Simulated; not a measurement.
# Stack of 1T-IrSe2 under 1T-MnSTe, shifted by two thirds of the diagonal in a perpendicular field

Aim: how the stack of 1T-IrSe2 under 1T-MnSTe, shifted by two thirds of the diagonal screens a field along its normal, and what the field does to its bands. A positive field points along +c.

Main program and level: unnamed code; plane-wave DFT, PBE-D3(BJ), built-in PAW.

### Step 1. Set-up

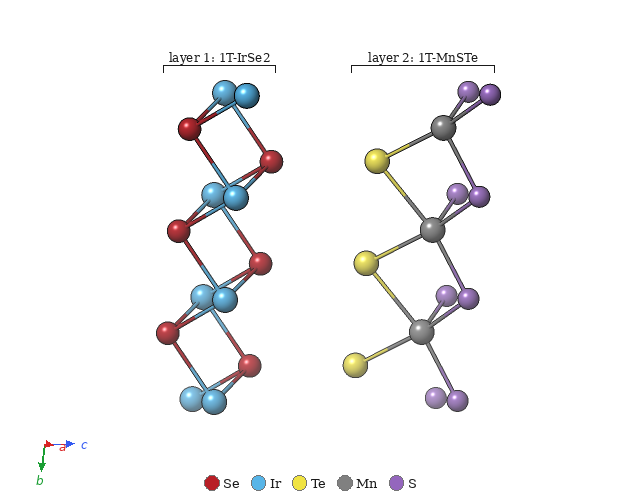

Start, viewed from the side, with the c axis across the page; selenium red, iridium blue, tellurium yellow, manganese grey, sulfur purple. 1×3×1 cells are drawn. Bonds to atoms that aren't drawn are left out. Some periodic images of atoms are drawn too.

The cell holds 6 atoms: 2 Se, 1 Ir, 1 Te, 1 Mn and 1 S. Cell: a = 3.558 Å, b = 3.558 Å, c = 48.568 Å, α = 90.0°, β = 90.0°, γ = 120.0°. Regions: layer 1: 1T-IrSe2, 3 atoms (2 Se and 1 Ir); layer 2: 1T-MnSTe, 3 atoms (1 Te, 1 Mn and 1 S). Vacuum lies along c.

### Step 2. Relaxation

The starting cell is a guess, so the in-plane lattice and the atoms are relaxed first, with the slab cut off from its images along the normal.

input.yaml reads:

```yaml
crystal:
  lattice:
    - [3.557705, 0.0, 0.0]
    - [-1.7788525, 3.0810629092, 0.0]
    - [0.0, 0.0, 48.5683524512]
  atoms:
    - { symbol: Se, position: [0.6666666667, 0.3333333333, 0.4097318314] }
    - { symbol: Ir, position: [0.0, 0.0, 0.4386313338], spin: 1.0 }
    - { symbol: Se, position: [0.3333333333, 0.6666666667, 0.4675308362] }
    - { symbol: Te, position: [0.3333333333, 0.6666666667, 0.5334173618] }
    - { symbol: Mn, position: [0.6666666667, 0.3333333333, 0.5679602329], spin: 4.0 }
    - { symbol: S, position: [0.0, 0.0, 0.5902681686] }
  periodic: [true, true, false]
magnetization:
  spin_polarized: true
kpoints:
  mp_grid: { grid: [12, 12, 1] }
hamiltonian:
  xc: pbe
  dispersion: d3bj
scf:
  occupations: { method: fermi_dirac, width: 0.05 }
  convergence: { dr2_threshold: 1.0e-09 }
relax:
  f_tol: 0.004
  max_steps: 90
  cell: {}
output:
  write_potential: true
  write_density: true
  volumetric_format: npy
```

Command:

```bash
> dft run input.yaml --threads 4 --pin off --max-ram 6144MiB --backend cpu --events-out ev --progress --plain --runs-dir out
```

Numbers of over 12 decimals in the logs are rounded to 6 here.

Log:

```text
Warning: relax.cell: scf.convergence.dr2_threshold = 1e-9 eV is looser than the 1.70333060291e-10 eV advised for a relaxation that steers and ends on the stress (1e-10 eV for each atom of the cell: 6, times the square of relax.cell.stress_2d_tol = 0.05 N/m over 18.8 Å (the atoms' height at the walk's start and 5 Å past either face), 2.664e-2 GPa, over a crystal's default 0.05). What an SCF threshold leaves in a stress goes as its square root, and in the free energy as the threshold itself, and one threshold admits the most on a small cell: [figures from the program's tests cut] Set scf.convergence.dr2_threshold to 1.70333060291e-10 eV or tighter. [rest of the remark cut]
Engine: dft, aarch64-unknown-linux-gnu
Pseudopotentials: kind: paw
Pseudopotential: Se, paw, valence charge 16, recommended cutoff 420 eV (normal), Se.paw
Pseudopotential: Ir, paw, valence charge 17, recommended cutoff 420 eV (normal), Ir.paw
Pseudopotential: Te, paw, valence charge 16, recommended cutoff 420 eV (normal), Te.paw
Pseudopotential: Mn, paw, valence charge 15, recommended cutoff 420 eV (normal), Mn.paw
Pseudopotential: S, paw, valence charge 6, recommended cutoff 420 eV (normal), S.paw
Functional definition: PBE
  parameter kappa = 0.804
  parameter beta = 0.066725
  exchange = pbe_x(kappa = kappa, mu = beta*pi^2/3)
  correlation = pbe_c(beta = beta)
Crystal: 6 atoms, lattice volume = 532.383 Å³
Basis set: ecut = 420 eV, 10261 PW (Γ), exchange–correlation on 48×48×720 points (8 copies of the dense FFT grid, shifted against one another)
Bands: 55, of which v1, the nominal top of the filled ones, is band 43 counted from 1 (42 counted from 0)
Symmetry: 6 space group operations
Space group: P3m1 (ITA 156), of the structure as read, at distance tolerance 8.1e-5 Å
Magnetic group: BNS 156.49 (UNI 1279), of the structure as read, at distance tolerance 8.1e-5 Å
k-points: 19 of 144 (time reversal used)
Non-local potential: Se, projectors of the file, l = 0: 2, l = 1: 2, l = 2: 3, l = 3: 1
Non-local potential: Ir, projectors of the file, l = 0: 3, l = 1: 2, l = 2: 2, l = 3: 1
Non-local potential: Te, projectors of the file, l = 0: 2, l = 1: 2, l = 2: 2, l = 3: 2
Non-local potential: Mn, projectors of the file, l = 0: 3, l = 1: 2, l = 2: 3, l = 3: 1
Non-local potential: S, projectors of the file, l = 0: 2, l = 1: 2, l = 2: 2
PAW form: soft (Blöchl's): semilocal exchange-correlation on the pseudo side does not see the compensation charge
PAW one-centre angular grid: Se, 590 points (default); XC on 64 Gauss nodes
PAW one-centre angular grid: Ir, 590 points (default); XC on 64 Gauss nodes
PAW one-centre angular grid: Te, 590 points (default); XC on 64 Gauss nodes
PAW one-centre angular grid: Mn, 590 points (default); XC on 64 Gauss nodes
PAW one-centre angular grid: S, 110 points (default); XC on 64 Gauss nodes
Initial density: superposition of atomic densities (neutral atoms: chi_scale 0, normalization atom)
Starting moments: Σ|m| = 5 μB on 2 of 6 sites
Initial wavefunctions: pseudopotential atomic-orbital guess
Functional: x = pbe(κ = 0.804, μ = 0.219515), c = pbe(β = 0.066725)
SCF iter   1: F=—  HF=-34657.075558 eV  |F-HF|=—  |Δ(HF+E_count)|=         —  Δρ=1.26e-2 (↑1.26e-2 ↓9.70e-3)  dr2=4.53e0  dr2_m=1.84e-1  M=4.069 μB ∫|m|=4.701 μB  β_m=0.30  ethr=3.10e-3  ⟨swp⟩=18.5  Hψ=14208  notcnv=0  defer=19
Mixer restart at iter 1: flushing history
preconditioner: auto → LDOS  [metal: Δε(μ)=0.013 eV  Ē_g=9.283 eV  σ=0.050 eV  W_gap=0.06  n_scr=30 (ndim 8)  ℏωp=10.2 eV  f_vac=0.744  D(μ)=3.49/eV (n_scr^D=16)]
spin=Collinear: LDOS preconditioning applied to the charge; magnetization (m = ρ↑ − ρ↓) channel mixes plain (no charge-response kernel on spin).
SCF iter   2: F=—  HF=-34657.019662 eV  |F-HF|=—  |Δ(HF+E_count)|=   5.59e-2  Δρ=8.78e-3 (↑8.78e-3 ↓7.19e-3)  dr2=9.63e-1  dr2_m=1.29e-1  M=3.895 μB ∫|m|=4.547 μB  β_m=0.52  ethr=3.10e-3  ⟨swp⟩=3.1  Hψ=2880  notcnv=0  defer=184
SCF iter   3: F=—  HF=-34657.594853 eV  |F-HF|=—  |Δ(HF+E_count)|=   5.75e-1  Δρ=4.87e-3 (↑4.87e-3 ↓4.38e-3)  dr2=2.03e0  dr2_m=7.65e-2  M=3.469 μB ∫|m|=4.219 μB  β_m=0.76  ethr=1.12e-3  ⟨swp⟩=3.8  Hψ=3779  notcnv=0  defer=184
SCF iter   4: F=—  HF=-34657.722137 eV  |F-HF|=—  |Δ(HF+E_count)|=   1.27e-1  Δρ=2.03e-3 (↑1.64e-3 ↓2.03e-3)  dr2=2.56e-2  dr2_m=1.26e-2  M=3.529 μB ∫|m|=4.084 μB  β_m=0.85  ethr=1.12e-3  ⟨swp⟩=2.2  Hψ=2722  notcnv=0  defer=185
SCF iter   5: F=—  HF=-34657.781297 eV  |F-HF|=—  |Δ(HF+E_count)|=         —  Δρ=2.65e-3 (↑2.65e-3 ↓1.86e-3)  dr2=1.29e-1  dr2_m=2.17e-2  M=3.351 μB ∫|m|=3.740 μB  β_m=0.85  ethr=2.98e-5  ⟨swp⟩=3.3  Hψ=4926  notcnv=0  defer=185
SCF iter   6: F=—  HF=-34657.776955 eV  |F-HF|=—  |Δ(HF+E_count)|=   4.34e-3  Δρ=1.49e-3 (↑1.49e-3 ↓7.67e-4)  dr2=2.62e-1  dr2_m=1.44e-3  M=3.320 μB ∫|m|=3.666 μB  β_m=0.72  ethr=2.98e-5  ⟨swp⟩=3.0  Hψ=4586  notcnv=0  defer=185
SCF iter   7: F=—  HF=-34657.781129 eV  |F-HF|=—  |Δ(HF+E_count)|=   4.17e-3  Δρ=9.40e-4 (↑9.40e-4 ↓6.74e-4)  dr2=2.57e-1  dr2_m=5.54e-4  M=3.280 μB ∫|m|=3.611 μB  β_m=0.55  ethr=2.98e-5  ⟨swp⟩=3.0  Hψ=4704  notcnv=0  defer=185
SCF iter   8: F=—  HF=-34657.774888 eV  |F-HF|=—  |Δ(HF+E_count)|=   6.24e-3  Δρ=5.10e-4 (↑5.10e-4 ↓2.08e-4)  dr2=3.93e-2  dr2_m=2.12e-4  M=3.240 μB ∫|m|=3.588 μB  β_m=0.55  ethr=2.98e-5  ⟨swp⟩=2.3  Hψ=2922  notcnv=0  defer=191
SCF iter   9: F=—  HF=-34657.773474 eV  |F-HF|=—  |Δ(HF+E_count)|=   1.41e-3  Δρ=2.33e-4 (↑2.33e-4 ↓1.85e-4)  dr2=1.11e-3  dr2_m=2.00e-4  M=3.203 μB ∫|m|=3.560 μB  β_m=0.77  ethr=2.98e-5  ⟨swp⟩=1.9  Hψ=2919  notcnv=0  defer=191
SCF iter  10: F=—  HF=-34657.773471 eV  |F-HF|=—  |Δ(HF+E_count)|=   2.95e-6  Δρ=1.02e-4 (↑8.53e-5 ↓1.02e-4)  dr2=1.92e-3  dr2_m=2.19e-5  M=3.209 μB ∫|m|=3.559 μB  β_m=0.77  ethr=1.29e-6  ⟨swp⟩=2.6  Hψ=3153  notcnv=0  defer=191
SCF iter  11: F=—  HF=-34657.773446 eV  |F-HF|=—  |Δ(HF+E_count)|=   2.50e-5  Δρ=7.02e-5 (↑7.02e-5 ↓5.31e-5)  dr2=2.05e-4  dr2_m=1.71e-5  M=3.204 μB ∫|m|=3.556 μB  β_m=0.69  ethr=1.29e-6  ⟨swp⟩=1.9  Hψ=2581  notcnv=0  defer=191
SCF iter  12: F=—  HF=-34657.773437 eV  |F-HF|=—  |Δ(HF+E_count)|=   8.90e-6  Δρ=9.31e-6 (↑8.77e-6 ↓9.31e-6)  dr2=1.51e-6  dr2_m=2.86e-7  M=3.203 μB ∫|m|=3.556 μB  β_m=0.75  ethr=2.38e-7  ⟨swp⟩=2.0  Hψ=2885  notcnv=0  defer=191
SCF iter  13: F=—  HF=-34657.773435 eV  |F-HF|=—  |Δ(HF+E_count)|=   1.40e-6  Δρ=7.48e-6 (↑7.48e-6 ↓4.63e-6)  dr2=2.12e-6  dr2_m=1.27e-7  M=3.202 μB ∫|m|=3.555 μB  β_m=0.75  ethr=1.75e-9  ⟨swp⟩=3.3  Hψ=3797  notcnv=0  defer=191
[...]
SCF iter   5: F=—  HF=-34658.062959 eV  |F-HF|=—  |Δ(HF+E_count)|=   5.64e-5  Δρ=5.31e-7 (↑5.31e-7 ↓4.55e-7)  dr2=8.36e-9  dr2_m=7.78e-11  M=3.309 μB ∫|m|=3.810 μB  β_m=0.69  ethr=1.13e-10  ⟨swp⟩=4.2  Hψ=4813  notcnv=0  defer=28
SCF iter   6: F=—  HF=-34658.062960 eV  |F-HF|=—  |Δ(HF+E_count)|=   3.94e-7  Δρ=1.98e-7 (↑1.98e-7 ↓1.59e-7)  dr2=1.63e-9  dr2_m=2.39e-11  M=3.309 μB ∫|m|=3.810 μB  β_m=0.72  ethr=9.72e-12  ⟨swp⟩=3.0  Hψ=4020  notcnv=0  defer=29
iter 7 met the thresholds in force, and the SCF goes on: an eigenvalue changes by 0.80 meV, over its tolerance of 0.05 meV (output.eigenvalues, Limitations)
SCF iter   7: F=-34658.062960 eV  HF=-34658.062960 eV  |F-HF|=1.58e-8  |Δ(HF+E_count)|=   4.78e-8  Δρ=6.33e-8 (↑6.33e-8 ↓5.74e-8)  dr2=1.99e-10  dr2_m=1.77e-12  M=3.309 μB ∫|m|=3.810 μB  β_m=0.74  ethr=1.16e-12  ⟨swp⟩=22.0  Hψ=15975  notcnv=0
iter 8 met the thresholds in force, and the SCF goes on: an eigenvalue changes by 3.02 meV, over its tolerance of 0.05 meV (output.eigenvalues, Limitations)
SCF iter   8: F=-34658.062960 eV  HF=-34658.062960 eV  |F-HF|=2.15e-9  |Δ(HF+E_count)|=   1.38e-8  Δρ=1.58e-8 (↑1.58e-8 ↓1.58e-8)  dr2=1.76e-11  dr2_m=1.34e-13  M=3.309 μB ∫|m|=3.810 μB  β_m=1.00  ethr=1.00e-12  ⟨swp⟩=8.8  Hψ=11166  notcnv=0
Mixer restart at iter 8: flushing history
SCF iter   9: F=-34658.062960 eV  HF=-34658.062960 eV  |F-HF|=8.64e-9  |Δ(HF+E_count)|=   1.87e-9  Δρ=1.56e-7 (↑1.56e-7 ↓9.96e-8)  dr2=8.58e-9  dr2_m=1.30e-11  M=3.309 μB ∫|m|=3.810 μB  β_m=1.00  ethr=1.00e-12  ⟨swp⟩=2.0  Hψ=2307  notcnv=0  κ⁻¹=1.0e0(r=1)
SCF iter  10: F=-34658.062960 eV  HF=-34658.062960 eV  |F-HF|=5.47e-9  |Δ(HF+E_count)|=  1.16e-10  Δρ=1.52e-7 (↑1.52e-7 ↓8.73e-8)  dr2=5.54e-9  dr2_m=1.54e-11  M=3.309 μB ∫|m|=3.810 μB  β_m=1.00  ethr=1.00e-12  ⟨swp⟩=1.3  Hψ=2110  notcnv=0  κ⁻¹=2.5e-2(r=2)
SCF iter  11: F=-34658.062960 eV  HF=-34658.062960 eV  |F-HF|=4.51e-10  |Δ(HF+E_count)|=  1.60e-10  Δρ=1.90e-8 (↑1.90e-8 ↓1.69e-8)  dr2=3.83e-11  dr2_m=3.92e-14  M=3.309 μB ∫|m|=3.810 μB  ethr=1.00e-12  ⟨swp⟩=9.6  Hψ=11420  notcnv=0
WARN: dispersion: an atom stands within reach of a switch of its C6 between two reference coordination numbers of its element: through that C6 alone, e_disp changes by 0.025 eV or more while the distances to its neighbours run over a stretch of 0.05 Å that contains this geometry (sites counted from 0 in the run's list of atoms or, in a supercell that it derives, in that cell's: here a list of 6) — site 4 (Mn): coordination number 5.691 (about 5.50 to 5.88 with every neighbour 0.05 Å farther or nearer), switch near 5.763 between the references 1.641 (weight 0.99) and 9.885 (weight 0.01), e_disp changing by some 0.19 eV. [rest of the remark cut]
SCF 16 converged in 11 iterations: F = -34658.062960 eV  dr2 = 3.83e-11
relax step  16: F+E_penalty+E_count = -34658.06295957 eV  Δ(F+E_penalty+E_count) = -1.406e-3 eV  max|allowed force component| = 1.636e-4 eV/Å  Δτ_max = 0.0000 Å  P = -0.001 N/m  Ω = 568.660 Å³  fix = [c, alpha, beta]  reactions: c -0.000 N/m  stress off target by 8.24e-4 N/m on what of the cell is left free  SCF on the basis re-selected at this cell (its energy is not comparable with the rows above)  (11 SCF iters)
basis re-selected at this cell: Δ(F+E_penalty+E_count) = -1.406e-3 eV, ΔP = +0.000 N/m vs the last step (what re-selecting the basis moved, of the pressure what is left beyond the Pulay correction that the steps carried, after the strain that the cell walked since its last selection, with what the two solves' SCF thresholds leave and, on support functions, any second-order correction that the steps lacked; it is no measure of the basis error at this ecutwfc). The dense FFT grid was sized anew with the basis: this SCF ran on 25×25×360 points, the steps before it on 24×24×360, so part of this shift can come from that change (see relax.cell in the input reference). [rest of the remark cut]
WARN: The output density's exchange-correlation potential varies sharply where the density is thin. Do not read a vacuum level from v_tot or v_xc, or from such a field of the output density. On a cell that repeats whose density bears no net charge and no dipole along the vacuum's axis use v_es (v_loc + v_h of the components); under efield.dipole_correction with no amplitude use v_es + v_field, which holds any externa [...]
SCF converged after 11 iterations
an eigenvalue changed by more than its tolerance at an iteration that met the thresholds in force, so the SCF went on 2 times, its first undamped step at iteration 8: the last check found none over its tolerance
Magnetization: 3.3088 μB (44.6544 up, 41.3456 down)
Absolute magnetization: 3.8104 μB (∫|ρ↑−ρ↓|, with the PAW one-centre terms)
Spin contamination: 0.2540 ħ² per cell (⟨S²⟩ above its minimum at these occupations)
Per-site moments (μB) at R_I (Å): [(0.021208, 1.043724), (0.056817, 1.006105), (0.013065, 1.006105), (-0.120118, 1.122600), (3.064926, 0.974432), (-0.0075822, 0.974432)]
Free energy (F): -34658.062960 eV
Harris-Foulkes:  -34658.062960 eV  (|F-HF|=4.51e-10)
Internal energy: -34658.026222 eV  (E = F + TS)
E sigma→0 (E₀):  -34658.044591 eV
Entropy (-TS):   -0.036738 eV (-6.123 meV/atom)
Fermi energy:    -5.571719 eV
--- Per-component energies (eV) ---
  E_band       = -2925.068426
  E_kinetic    = 1450.164790
  E_local      = -512377.661867  (includes V_loc(G=0)·N_el)
  E_nonlocal   = -1152.374887
  E_hartree    = 255234.916991
  E_xc         = -809.866854
  E_vxc        = -831.365090  (∫ρ·V_xc dr)
  E_paw        = -19612.665070  (= ΣΔE_a)
  E_vpaw       = -483.665163  (= ΣTr[D̂ρ^β])
  E_aug_tail   = -0.001311  (compensation charges beyond the density's cutoff)
  E_ewald      = 242611.584954
  E_disp       = -2.122969  (pairwise vdW)
  E_smearing   = -0.036738  (= −TS)
  E_closure    = 0.000000  (closes the sum)
  Σ components = -34658.062960   (vs F -34658.062960, Δ=0.00e0)
--- Forces (eV/Å), atoms counted from 1 ---
  atom   1  Se    -0.00000000     0.00000000     0.00001038
  atom   2  Ir     0.00000000    -0.00000000     0.00010113
  atom   3  Se     0.00000000    -0.00000000    -0.00003480
  atom   4  Te    -0.00000000    -0.00000000     0.00016383
  atom   5  Mn    -0.00000000    -0.00000000    -0.00015388
  atom   6  S     -0.00000000    -0.00000000    -0.00008520
  max |Σ_I F_I| component: 1.46e-6 eV/Å
--- 2D stress c σ (N/m, compression-positive) ---
       -0.000824       0.000000      -0.000000
        0.000000      -0.000824       0.000000
       -0.000000       0.000000      -0.000000
  P = ½ c Tr σ = -0.0008 N/m
--- Band table (eV; the first three rows and the last of 38) ---
  k-point 0 ↑: bands = [... 39 lower, -6.3593, -5.8985, -5.8985, -5.3669, -5.3669, -5.2288, -3.7359, -3.7359, ... 8 higher]
  k-point 1 ↑: bands = [... 39 lower, -6.5540, -5.9536, -5.8098, -5.6082, -5.4595, -4.9555, -4.1991, -3.8176, ... 8 higher]
  k-point 2 ↑: bands = [... 39 lower, -6.8203, -6.1653, -5.8324, -5.7057, -5.6117, -5.0147, -4.7184, -3.9807, ... 8 higher]
  k-point 18 ↓: bands = [... 39 lower, -7.2484, -5.9855, -5.6820, -4.7569, -4.6489, -4.4272, -4.0131, -3.4641, ... 8 higher]
  the weakly bound empty levels are not read free of the cell's end (no_gap_told)
--- Relaxed structure (15 steps of the walk, 10 accepted, 1 SCFs on fresh bases) ---
  F+E_penalty+E_count = -34658.06295957 eV   max|allowed force component| = 1.636e-4 eV/Å   (the final SCF, on the basis selected at the relaxed cell)
  cell:  # Å, volume = 568.6598 Å³
    - [3.676921, 0, 0]
    - [-1.838460, 3.184307, 0]
    - [0, 0, 48.5683524512]
  atoms:
    - { symbol: Se, position: [0.666667, 0.333333, 0.414396] }
    - { symbol: Ir, position: [0, 0, 0.442744] }
    - { symbol: Se, position: [0.333333, 0.666667, 0.467471] }
    - { symbol: Te, position: [0.333333, 0.666667, 0.530491] }
    - { symbol: Mn, position: [0.666667, 0.333333, 0.565552] }
    - { symbol: S, position: [0, 0, 0.586886] }
```

Run time: 10 min. Hardware: 4 threads of Arm Neoverse V1, shared host; peak memory 1.7 GiB; 41 min of CPU time.

Step by step:

```csv
step,energy less that of the first step (eV),largest force component (eV/Å),volume (Å³)
1,0.0000,0.6434,532.38
2,-0.1050,2.7711,548.94
3,-0.0458,0.9440,560.20
4,-0.1960,0.6626,554.56
5,-0.2340,0.5588,555.57
6,-0.2815,0.2121,562.15
7,-0.2793,0.7651,565.18
8,-0.2861,0.1544,564.99
9,-0.2876,0.0671,568.18
10,-0.2875,0.0921,568.61
11,-0.2881,0.0147,568.92
12,-0.2881,0.0274,568.65
13,-0.2881,0.0449,568.31
14,-0.2881,0.0068,568.78
15,-0.2881,0.0002,568.66
16*,-0.2895,0.0002,568.66
```

Relaxation steps marked * repeat the geometry before them on a plane-wave basis chosen anew for their cell, so energy and pressure can jump there. Relaxation steps 3, 7, 10, 12, 13 were tried and not accepted.

Forces are held to the 6 operations that the run works with; a distortion that breaks them can't arise in this run.

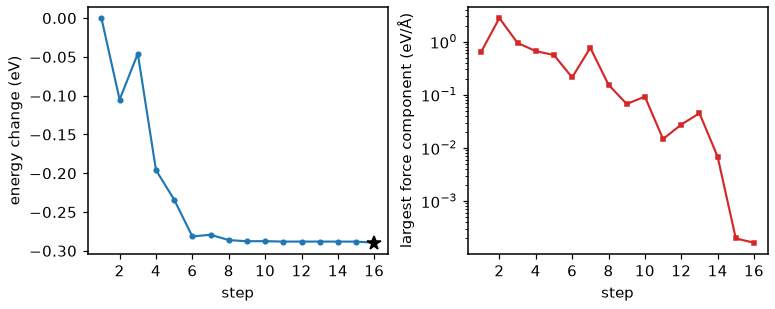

Energy and largest force along the relaxation. Stars mark steps on a basis chosen anew.

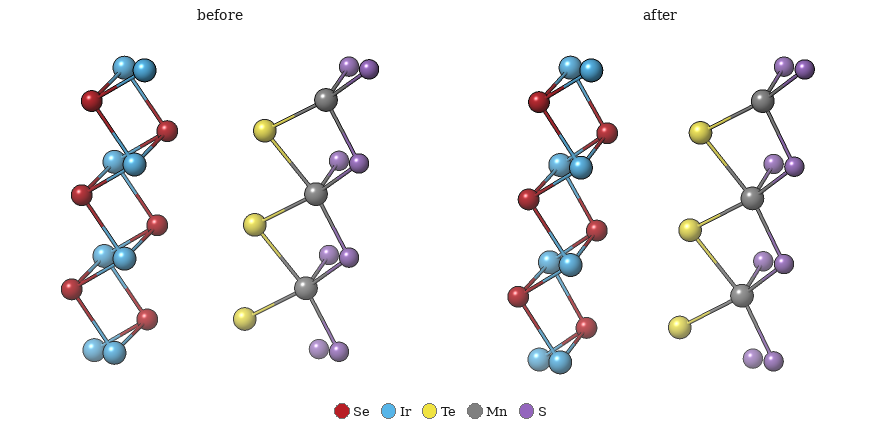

Before and after, at one scale. Bonds to atoms that aren't drawn are left out.

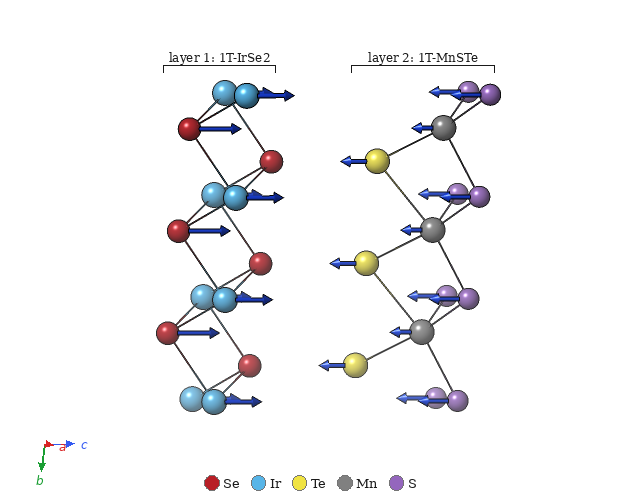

Displacements in the relaxation, exaggerated, measured against the changing cell; the longest in the cell stands for 0.23 Å. Bonds to atoms that aren't drawn are left out. 1×3×1 cells are drawn. Some periodic images of atoms are drawn too.

| cell as run | before | after | change |
| --- | --- | --- | --- |
| a (Å) | 3.558 | 3.677 | +3.4 % |
| b (Å) | 3.558 | 3.677 | +3.4 % |

The atoms that moved most (Å, along periodic axes as changes of fractional coordinates times the final cell, across vacuum about the mean position):

| atom | dx | dy | dz | length |
| --- | --- | --- | --- | --- |
| Se1 | 0.000 | 0.000 | 0.227 | 0.227 |
| Ir2 | 0.000 | 0.000 | 0.200 | 0.200 |
| S6 | 0.000 | 0.000 | -0.164 | 0.164 |
| Te4 | 0.000 | 0.000 | -0.142 | 0.142 |
| Mn5 | 0.000 | 0.000 | -0.117 | 0.117 |

The relaxed structure:

```cif
data_structure
_symmetry_space_group_name_H-M 'P 1'
_symmetry_Int_Tables_number 1
_cell_length_a 3.6769
_cell_length_b 3.6769
_cell_length_c 48.5684
_cell_angle_alpha 90.000
_cell_angle_beta 90.000
_cell_angle_gamma 120.000
_cell_volume 568.66
loop_
_atom_site_label
_atom_site_type_symbol
_atom_site_fract_x
_atom_site_fract_y
_atom_site_fract_z
_atom_site_occupancy
Se1 Se 0.66667 0.33333 0.41440 1
Ir2 Ir 0.00000 0.00000 0.44274 1
Se3 Se 0.33333 0.66667 0.46747 1
Te4 Te 0.33333 0.66667 0.53049 1
Mn5 Mn 0.66667 0.33333 0.56555 1
S6 S 0.00000 0.00000 0.58689 1
```

Numbers from this step:

* energy at zero smearing: -34658.0446 eV
* total moment: 3.309 μB
* site moments: 0.02121, 0.05682, 0.01307, -0.1201, 3.065, -0.007582 μB

Site moment by atom:

| atom | site moment (μB) |
| --- | --- |
| Se1 | 0.02 |
| Ir2 | 0.06 |
| Se3 | 0.01 |
| Te4 | -0.12 |
| Mn5 | 3.06 |
| S6 | -0.01 |

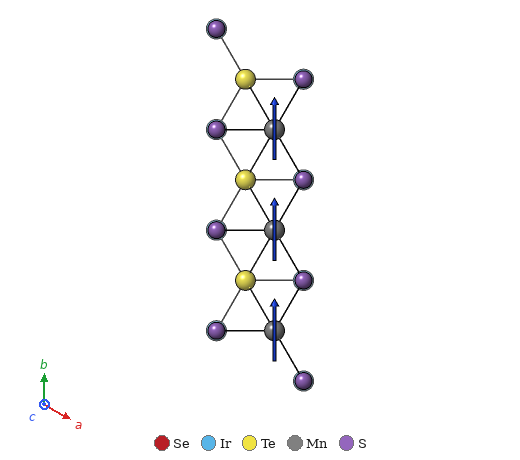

Site moment as arrows, the longest 3.06 μB. Up and down stand for the sign. Arrows give size and sign along the axis of quantisation, drawn up and down the page. Bonds to atoms that aren't drawn are left out. Se lies hidden behind other atoms in this view. 1×3×1 cells are drawn. Some periodic images of atoms are drawn too.

The lattice constant a goes from 3.558 to 3.677 Å.

(Continued in part 2 of 3.)

[Logs are printed without paths, hosts, clocks, repeated set-up lines and the standing remarks that a program may print on its own settings, such as how far it seeks lower states.]

[Hosts, paths, dates, database ids (printed as entryN), source tags and the programs' standing remarks are cut or masked in the printed files.]

[Maps of the electrostatic potential energy from the program leave out the sawtooth potential of an applied field or a dipole correction, so their vacuum need not be flat; planar profiles and work functions include it.]
